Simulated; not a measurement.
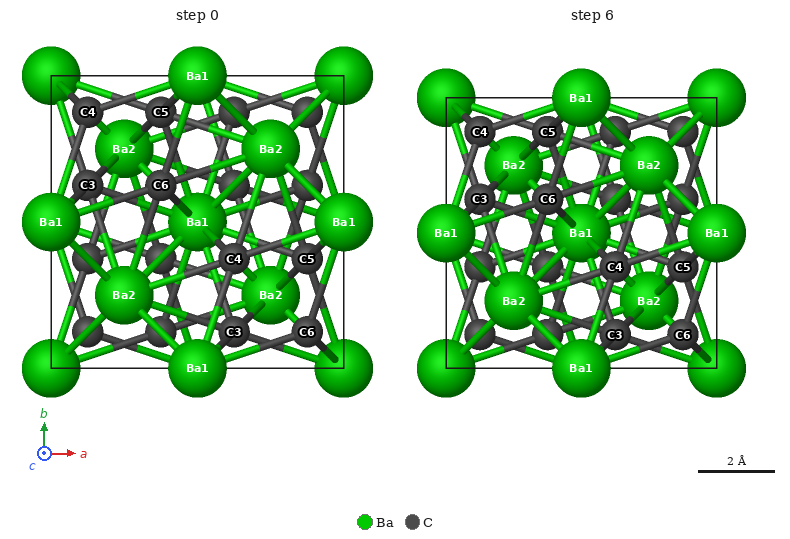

The structure of crystalline BaC2 (a generated structure, set up in Fd-3m) (coarse preliminary run) before (left) and after (right) a relaxation, at one scale.

The picture is a ball-and-stick view of the conventional cell (4 times the calculation's cell), seen along the c axis. Lengths and directions refer to the drawn axes.

Computed with DFT PBE, scalar-relativistic, plane waves, PAW. Settings: plane-wave cutoff 420 eV; k-point mesh 4 × 4 × 4; occupations gaussian; smearing width 0.1 eV; no spin polarisation; cell and atoms relaxed; force threshold 0.04 eV/Å; at most 70 steps.

What changed between the two?

Answer. The energy falls by 164 meV per atom in 4 accepted moves (6 points after the start). All forces vanish by symmetry, so only the cell relaxes. The pressure goes from −10.58 to −0.02 GPa. At 2 points the geometry stayed and the basis and grid were re-selected for the new cell (energy shift of 1.7 meV per atom at most each time). No atom moves by more than 0.005 Å relative to the cell. The volume changes by −21.0 %, with a = b = c 7.777 → 7.190 Å (−7.5 %). Among the contacts that change: Ba1–Ba2 3.367 → 3.113 Å, Ba1–C3 3.224 → 2.981 Å. The space group stays Fd-3m (No. 227). Cost: 13 s on 1 thread of Arm Neoverse V1, with other jobs on the host, peak memory 0.36 GiB.
